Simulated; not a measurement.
**Zn4F3: what a guessed cell relaxes into**

The task: take a trial cell of Zn4F3 to zero force and stress.

Program: an electronic-structure code. Level of theory: DFT PBE, scalar-relativistic, plane waves, PAW. These are calculated values, not measurements.

## 1. The system as given

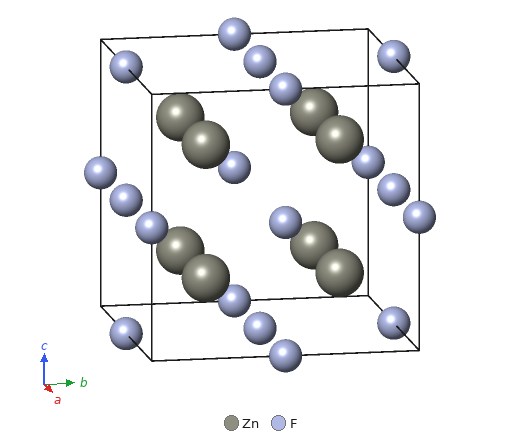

Start, viewed slightly off an axis; zinc grey, fluorine light blue. Atoms on the faces are drawn again on the opposite ones. The cell drawn here is the conventional one.

As a file:

```xyz
7
Lattice="-3.0216 3.0216 3.0216 3.0216 -3.0216 3.0216 3.0216 3.0216 -3.0216" Properties=species:S:1:pos:R:3 pbc="T T T"
Zn    1.5108    1.5108    1.5108
Zn    1.5108    1.5108   -1.5108
Zn    1.5108   -1.5108    1.5108
Zn   -1.5108    1.5108    1.5108
F     3.0216    0.0000    0.0000
F     0.0000    3.0216    0.0000
F     0.0000    0.0000    3.0216
```

Recipe of the guess: random cell by space group and Wyckoff sites (Im-3m, No. 229). The dimensions are guesses.

## 2. Probe: one point on a coarse mesh

File input.yaml:

```yaml
crystal:
  lattice:
    - [-3.02157938, 3.02157938, 3.02157938]
    - [3.02157938, -3.02157938, 3.02157938]
    - [3.02157938, 3.02157938, -3.02157938]
  atoms:
    - { symbol: Zn, position: [0.5, 0.5, 0.5] }
    - { symbol: Zn, position: [0.0, 0.0, 0.5] }
    - { symbol: Zn, position: [0.0, 0.5, 0.0] }
    - { symbol: Zn, position: [0.5, 0.0, 0.0] }
    - { symbol: F, position: [0.0, 0.5, 0.5] }
    - { symbol: F, position: [0.5, 0.0, 0.5] }
    - { symbol: F, position: [0.5, 0.5, 0.0] }
basis:
  ecutwfc: 420
kpoints:
  mp_grid: { grid: [4, 4, 4] }
hamiltonian:
  xc: pbe
scf:
  occupations: { method: gaussian, width: 0.1 }
  lower_state_search: "off"
output:
  forces: true
  stress: true
  eigenvalues: true
```

Launch:

```
$ dft run input.yaml --threads 1 --pin off --max-ram 2048MiB --backend cpu --events-out ev --progress --plain --runs-dir out
```

The session goes on with these runs: coarse relaxation; final relaxation.

What does the calculation give? Wanted: conventional cell; volume; energy over the elements; gap on the mesh.

The runs gave:

| quantity | value |
| --- | --- |
| symmetry at the end (tolerance 0.05 Å) | space group Im-3m (No. 229) |
| conventional cell | a = 5.895 Å, b = 5.895 Å, c = 5.895 Å, α = 90.00°, β = 90.00°, γ = 90.00° |
| volume | 14.63 Å³/atom |
| energy over the elements (uncorrected; H, N, O, F and Cl as molecules) | -0.69 eV/atom |
| gap on the mesh | none (metal) |

The space group Im-3m (No. 229) is kept, and the volume per atom shrinks by 7.2 % from the first guess. A negative formation energy is needed for stability but isn't enough; other structures and compounds were not set against it here. No finished test with a distortion of lower symmetry is shown, so the end may be a saddle point. The final runs have no spin polarisation, so no magnetic state was tried and one may lie lower.

Wall-clock times with 7 atoms in the input, where recorded: PBE single point, 5.5 s; PBE cell relaxation (2 runs), 16 to 84 s each. They ran on one thread of Arm Neoverse N1. Each time covers all that its run computed. The hosts were shared, so the times are rough. The program was a development build.
